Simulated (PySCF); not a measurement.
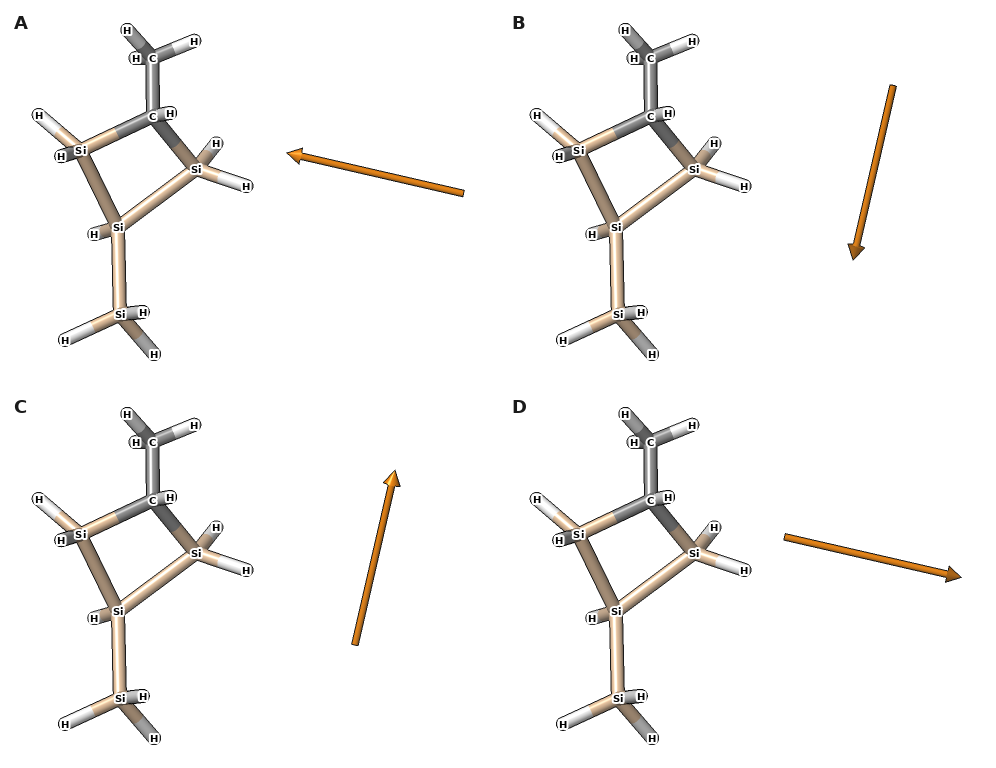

The same molecule four times, each with an arrow. Computed geometry: GFN2-xTB optimisation. No frequency run is at hand to confirm it as a minimum. Method: ωB97X-D/def2-SVPD, gas phase (PySCF 2.14.0).

Question: Which arrow points along the dipole moment, from the negative to the positive end?

Answer: C. The dipole moment is 0.55 D.

The geometry is semi-empirical. Around Si such bond lengths and angles can be off by a tenth of an ångström or more and by several degrees, and values that hang on the shape move with them.

Timing: the TDDFT wB97X-D/def2-SVPD run behind this (18 atoms in its input) took 1.8 min (wall time) on one thread of Intel Xeon at 2.5 GHz, with a peak memory of 1 GiB. The host was shared with other jobs, which can slow a run.
